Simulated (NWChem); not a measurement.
# One shape, several levels: CrF2 (SMILES [F][Cr][F])

We compute a comparison of 6 runs (UHF/def2-SVP, UB2PLYP/pcseg-1, UPBE/def2-SVP, UPBE0/def2-SVP, U-wB97X/6-31G**, UB3LYP/6-31G*) of CrF2. 

Program for the calculation: NWChem 7.3.0.

2 further runs of the same task are left out: 2 that didn't finish.

## 1. Starting point

The species is CrF2 (3 atoms), meant as a quintet with charge 0. As SMILES, `[F][Cr][F]`. The shape comes from GFN2-xTB, which is rough for such elements, and wasn't checked as a minimum.

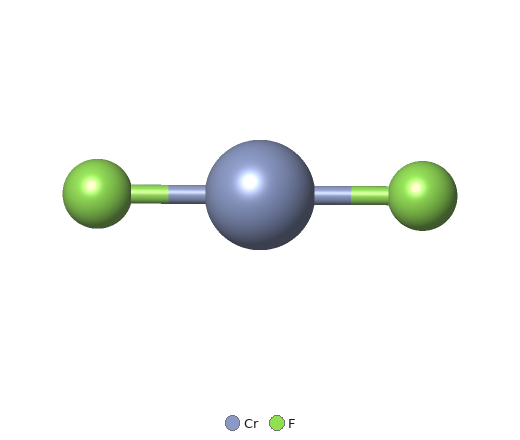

The structure, seen from a chosen angle (chromium light blue, fluorine green).

## 2. Energy and forces at UHF/def2-SVP (run 1)

Contents of job.nw:

```
start job
title "CrF2"
memory 2200 mb
geometry units atomic noautosym nocenter noautoz
  Cr  -0.00179524  -0.00103935  -0.00003779
  F   -0.02925296  -0.03679297   3.23162065
  F    0.03104820   0.03781342  -3.23156395
end
basis spherical bse
  * library def2-SVP
end
scf
  nopen 4
  uhf
  thresh 1e-08
  maxiter 80
end
task scf gradient
```

Started as:

```bash
nwchem job.nw > job.out
```

What it wrote:

```text
[...]
  functions       =    59
[...]
  wavefunction    = UHF
[...]
         Total SCF energy =  -1241.976307607972
      One electron energy =  -2006.630933723685
      Two electron energy =    618.458039317817
 Nuclear repulsion energy =    146.196586797896
                       Sz =      2.0000
                 Sz(Sz+1) =      6.0000
                      S^2 =      6.0155
[...]
                         UHF ENERGY GRADIENTS
    atom               coordinates                        gradient
                 x          y          z           x          y          z
   1 Cr     -0.001795  -0.001039  -0.000038    0.000140   0.000078  -0.000016
   2 F      -0.029253  -0.036793   3.231621    0.000543   0.000720  -0.065718
   3 F       0.031048   0.037813  -3.231564   -0.000683  -0.000798   0.065734
[...]
```

Run time: 10 s. Hardware: 1 thread of AMD EPYC 9R45 (Zen 5), shared host; peak memory 0.11 GiB.

## 3. The energy at UB2PLYP/pcseg-1 (run 2)

Contents of geom.xyz:

```xyz
3
CrF2 B2PLYP
Cr    -0.000950    -0.000550    -0.000020
F     -0.015480    -0.019470     1.710100
F      0.016430     0.020010    -1.710070
```

Contents of geom.nw:

```
start geom
title "CrF2 B2PLYP"
memory 2200 mb

geometry units angstroms noautosym nocenter noautoz
load format xyz geom.xyz
end

basis spherical bse
* library pcseg-1
end

dft
xc hfexch 0.53 becke88 0.47 lyp 0.73 mp2 0.27
dftmp2 semidirect
mult 5
grid xfine
convergence energy 1e-08
maxiter 100
mulliken
end

mp2
freeze core 7
end

task dft energy
```

Started as:

```bash
nwchem geom.nw > geom.out
```

What it wrote:

```text
[...]
          Wavefunction type:  spin polarized.
          No. of atoms     :     3
          No. of electrons :    42
[...]
          Charge           :     0
          Spin multiplicity:     5
[...]
          AO basis - number of functions:    59
[...]
              XC Information
              --------------
                     Hartree-Fock (Exact) Exchange  0.530
                    Becke 1988 Exchange Functional  0.470
              Lee-Yang-Parr Correlation Functional  0.730
[...]
 d= 0,ls=0.0,diis     1  -1243.1375123776 -1.39D+03  2.78D-02  8.39D-01     1.4
[...]
 d= 0,ls=0.0,diis    11  -1243.4760743875 -8.57D-09  1.76D-06  1.16D-09    11.7
[...]
         Total DFT energy =    -1243.476074387506
      One electron energy =    -2007.554891072775
           Coulomb energy =      687.045166230403
    Exchange-Corr. energy =      -69.162946876267
 Nuclear repulsion energy =      146.196597331133
[...]
      Total Density - Mulliken Population Analysis
     ---------------------------------------------
    Atom       Charge   Shell Charges
 -----------   ------   -------------------------------------------------------
    1 Cr  24    22.78   2.00  2.00  2.00  0.36  0.03  6.00  6.00  0.19  3.58  0.61  0.01
    2 F    9     9.61   2.00  0.93  1.03  3.43  2.21  0.01
    3 F    9     9.61   2.00  0.93  1.03  3.43  2.21  0.01
[...]
      <S2> =      6.0134 (Exact =     6.0000)
[...]
  Basis functions       =     59
[...]
```

Wall time 15 s (1 thread of AMD EPYC 9R45 (Zen 5), shared host); peak memory 0.15 GiB.

Run 3 isn't shown in full; the table further down has it.

## 4. Energy and forces at UPBE0/def2-SVP (run 4)

Contents of crf2.nw:

```
start crf2
memory total 2200 mb
charge 0

geometry units angstrom noautosym nocenter noautoz
 Cr      -0.000950      -0.000550      -0.000020
 F       -0.015480      -0.019470       1.710100
 F        0.016430       0.020010      -1.710070
end

basis spherical bse
 Cr library def2-SVP
 F library def2-SVP
end

dft
 xc pbe0
 mult 5
 grid xfine
 convergence energy 1e-08
 maxiter 100
 mulliken
 noprint "final vectors analysis"
end

task dft gradient
```

Started as:

```bash
nwchem crf2.nw > crf2.out
```

What it wrote:

```text
[...]
          Wavefunction type:  spin polarized.
          No. of atoms     :     3
          No. of electrons :    42
[...]
          Charge           :     0
          Spin multiplicity:     5
[...]
          AO basis - number of functions:    59
[...]
              XC Information
              --------------
                         PBE0 Method XC Functional
                     Hartree-Fock (Exact) Exchange  0.250
          PerdewBurkeErnzerhof Exchange Functional  0.750
            Perdew 1991 LDA Correlation Functional  1.000 local
           PerdewBurkeErnz. Correlation Functional  1.000 non-local
[...]
 d= 0,ls=0.0,diis     1  -1243.1967431841 -1.39D+03  2.92D-02  7.50D-01     1.2
[...]
 d= 0,ls=0.5,diis    43  -1243.5165085600 -6.09D-09  1.44D-06  5.60D-09    39.4
[...]
         Total DFT energy =    -1243.516508562651
      One electron energy =    -2006.485978625303
           Coulomb energy =      686.014456054066
    Exchange-Corr. energy =      -69.241583322547
 Nuclear repulsion energy =      146.196597331133
[...]
      <S2> =      6.0229 (Exact =     6.0000)
[...]
  wavefunction    = open shell
                         DFT ENERGY GRADIENTS
    atom               coordinates                        gradient
                 x          y          z           x          y          z
   1 Cr     -0.001795  -0.001039  -0.000038    0.000103   0.000056  -0.000014
   2 F      -0.029253  -0.036793   3.231620    0.000227   0.000317  -0.029869
   3 F       0.031048   0.037813  -3.231564   -0.000330  -0.000373   0.029883
[...]
```

It took 43 s on 1 thread of AMD EPYC 9R45 (Zen 5), shared host; peak memory 0.13 GiB.

Run 5 isn't shown in full; the table further down has it.

## 5. Energy and gradient at UB3LYP/6-31G(d) (spherical functions) (run 6)

Contents of mymol.xyz:

```xyz
3
CrF2
Cr    -0.000950    -0.000550    -0.000020
F     -0.015480    -0.019470     1.710100
F      0.016430     0.020010    -1.710070
```

Contents of run.py:

```python
from ase.io import read
from ase.calculators.nwchem import NWChem

mol = read('mymol.xyz')

calc = NWChem(
    label='mymol',
    theory='dft',
    memory='2200 mb',
    basis='6-31G*',
    basispar='spherical bse',
    dft={'xc': 'b3lyp', 'mult': '5', 'grid': 'xfine', 'convergence': 'energy 1e-08', 'iterations': '100', 'mulliken': None},
)
mol.calc = calc

forces = mol.get_forces()
e = mol.get_potential_energy()
print(f"E = {e:.6f} eV")
print("forces (eV/A):")
for s, f in zip(mol.symbols, forces):
    print(f"{s:2s} {f[0]:10.5f} {f[1]:10.5f} {f[2]:10.5f}")
```

Started as:

```bash
export ASE_NWCHEM_COMMAND="nwchem PREFIX.nwi > PREFIX.nwo"
python run.py
```

What it wrote:

```text
E = -33854.364529 eV
forces (eV/A):
Cr   -0.00519   -0.00283    0.00077
F    -0.01342   -0.01841    1.71621
F     0.01861    0.02124   -1.71698
```

The calculator wrote mymol.nwi:

```
title "mymol"

permanent_dir mymol

scratch_dir mymol

start mymol

geometry units angstrom nocenter noautosym noautoz
  Cr -9.5000000000000000e-04 -5.5000000000000003e-04 -2.0000000000000002e-05
  F  -1.5480000000000001e-02 -1.9470000000000001e-02 1.7101000000000000e+00
  F  1.6430000000000000e-02 2.0010000000000000e-02 -1.7100700000000000e+00
end

memory 2200 mb

basis spherical bse noprint
   * library 6-31G*
end

dft
  xc b3lyp
  mult 5
  grid xfine
  convergence energy 1e-08
  iterations 100
  mulliken
end

task dft gradient
```

mymol.nwo:

```text
Northwest Computational Chemistry Package (NWChem) 7.3.0
             --------------------------------------------------------

           Job information
           ---------------

    nwchem branch   = 7.3.0
    use scalapack   = T
    input           = mymol.nwi
    prefix          = mymol.
    data base       = mymol/mymol.db
    status          = startup
    nproc           =        1

           Memory information
           ------------------

[... 5 lines left out ...]
    hardfail = no
[... 102 lines left out ...]
          Convergence on energy requested:  1.00D-08
[... 28 lines left out ...]
          total energy or number of iterations.
[... 78 lines left out ...]
      One electron energy =    -2007.841249195869
[... 1002 lines left out ...]
          Convergence on energy requested:  1.00D-08
[... 28 lines left out ...]
          total energy or number of iterations.
[... 34 lines left out ...]
                 ----------------------------------------
                 |  Time  |  1-e(secs)   |  2-e(secs)   |
                 ----------------------------------------
                 |  CPU   |       0.00   |       1.79   |
                 ----------------------------------------
                 |  WALL  |       0.00   |       1.79   |
                 ----------------------------------------

 Task  times  cpu:       51.4s     wall:       51.4s
 Total times  cpu:       51.4s     wall:       51.4s
```

It took 53 s on 1 thread of AMD EPYC 9R45 (Zen 5), shared host; peak memory 0.13 GiB.

## 6. Overview of the runs

```csv
run,level,task,iteration cap,energy (Eh),dipole moment (D),HOMO energy (eV),LUMO energy (eV),wall time
1,UHF/def2-SVP,gradient,80,-1241.976308,0.01,-11.59,0.65,10 s
2,UB2PLYP/pcseg-1,energy,100,-1243.676335,0.01,-8.77,-1.28,15 s
3,UPBE/def2-SVP,gradient,100,-1243.503020,0.00,-4.92,-4.85,35 s
4,UPBE0/def2-SVP,gradient,100,-1243.516509,0.01,–,–,43 s
5,U-wB97X/6-31G** (spherical functions),gradient,100,-1244.052022,0.01,-8.62,-0.74,32 s
6,UB3LYP/6-31G* (spherical functions),gradient,100,-1244.124959,0.01,-6.19,-2.86,53 s
```

## 7. Outcome

```
                                 quantity           value
                      run 6: total energy  -1244.12496 Eh
                     run 6: dipole moment          0.01 D
run 6: HOMO energy (highest over α and β)        -6.19 eV
 run 6: LUMO energy (lowest over α and β)        -2.86 eV
                              run 6: ⟨S²⟩           6.016
          run 6: largest force on an atom      1.717 eV/Å
```

Totals of different functionals can't be ranked against each other. All runs together took 3.1 min, the longest 53 s.
